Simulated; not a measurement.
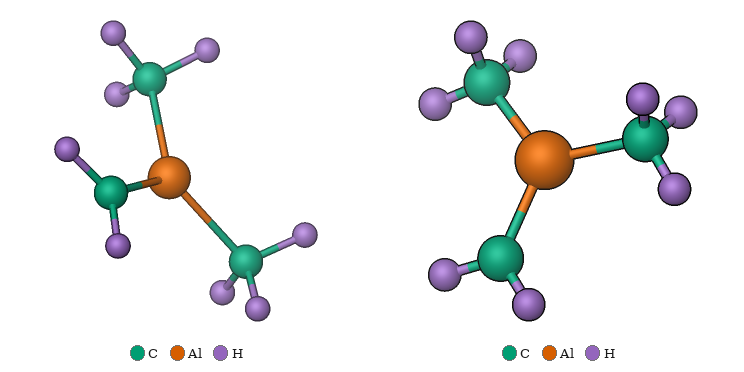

Both panels show the same species.

State: neutral, doublet. The geometry was computed by an optimisation with PBE0-D4/def2-TZVP.

Question: Count the atoms of each element.

Answer: C3H8Al, 12 atoms: 3 carbon, 8 hydrogen and 1 aluminium.

Question: How many bonds of each kind are drawn?

Answer: 8 C–H, 3 C–Al. Sticks follow a distance rule.

The parts below concern this one geometry. Atoms keep their numbers from picture to picture.

## Geometry

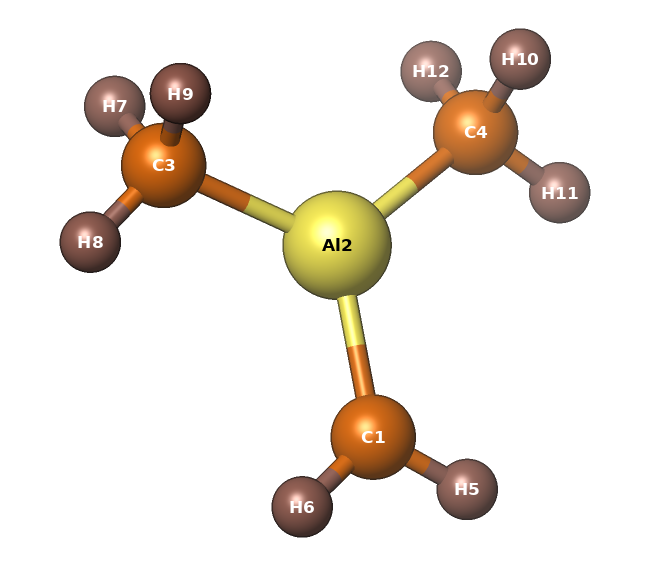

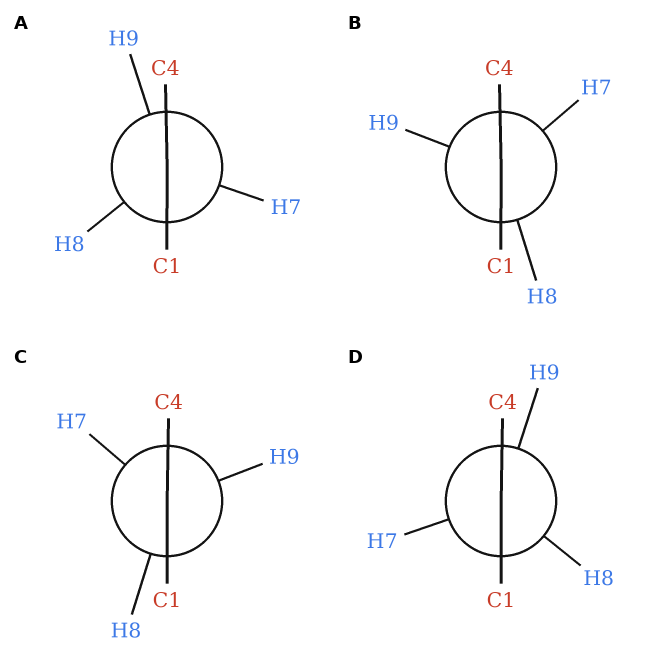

Atoms fade into the background with distance from the viewer. Bonds that would overlap in a projection are set slightly apart.

Question: Which Newman projection shows the view along Al2–C3, with Al2 in front?

Answer: B. The torsion angle C4–Al2–C3–H7 is 50°, synclinal (gauche).

## Electronic properties

Method: UKS PBE0-D4/def2-TZVPP.

Computed properties:

- HOMO energy (Kohn–Sham orbital): −6.94 eV
- ⟨S²⟩ of the determinant: 0.754
- dispersion correction: −15.5 kJ/mol

## Vibrations

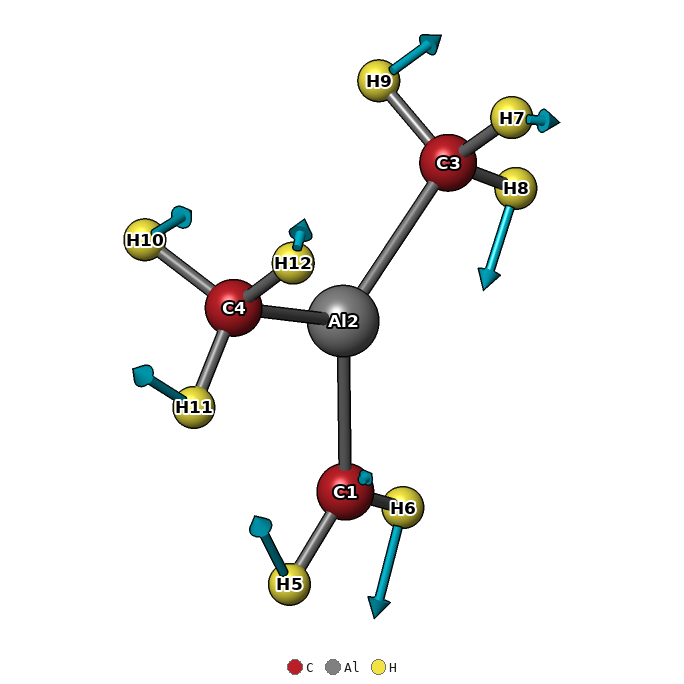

The arrows show one normal mode. Harmonic vibrations computed with UKS PBE0-D4/def2-TZVP at a stationary point of the same level.

Question: Describe the motion.

Answer: Mostly Al–C–H bending.

Question: At what wavenumber does it lie?

Answer: 561 cm⁻¹; it is mode 8 of 30 counted from the lowest.

## Charges

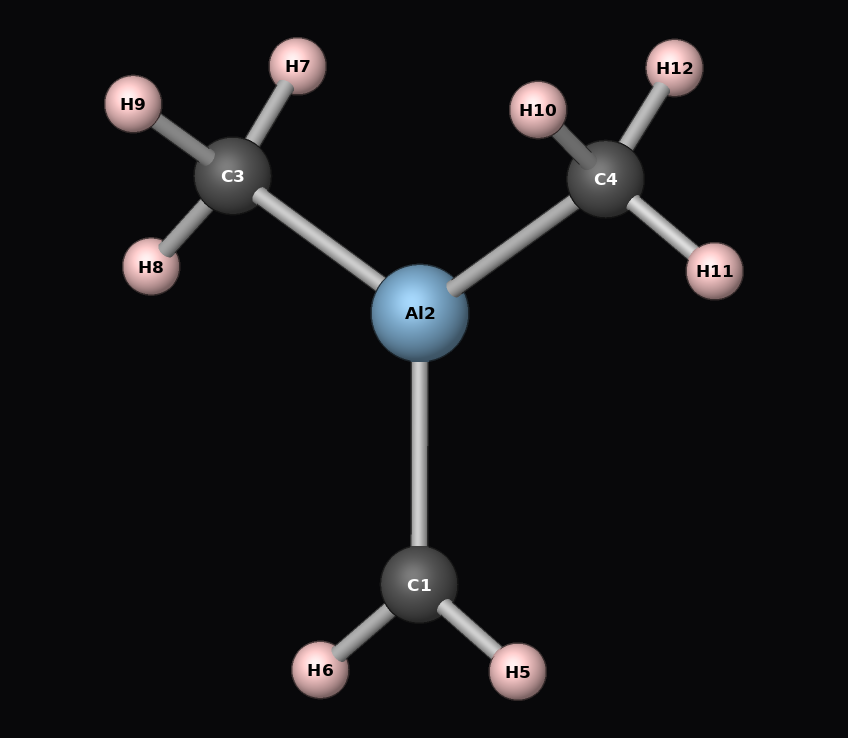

The questions are on Mulliken charges. Method: UKS PBE0-D4/def2-TZVP.

Give the Mulliken charges atom by atom.

```tsv
atom	value (e)
C1	−0.48
Al2	0.61
C3	−0.62
C4	−0.62
H5	0.14
H6	0.14
H7	0.14
H8	0.14
H9	0.14
H10	0.14
H11	0.14
H12	0.14
```

Mulliken values depend strongly on the basis set and can even reverse the polarity of a bond.

Wall time of the runs with 12 atoms in the input: PBE0-D4/def2-TZVPP, 6.5 s on 5 threads; PBE0-D4/def2-TZVP relaxation, 50 s on one NVIDIA H100 GPU, with 5 threads; PBE0-D4/def2-TZVP vibrational analysis, 2.1 min on one NVIDIA H100 GPU, with 5 threads. They ran on 5 threads of AMD EPYC 7R13, plus one NVIDIA H100 GPU for 2 of the runs. The times give a sense of scale, and aren't a controlled comparison. The hosts and some GPUs were shared, so the times are rough. The program was a development build.
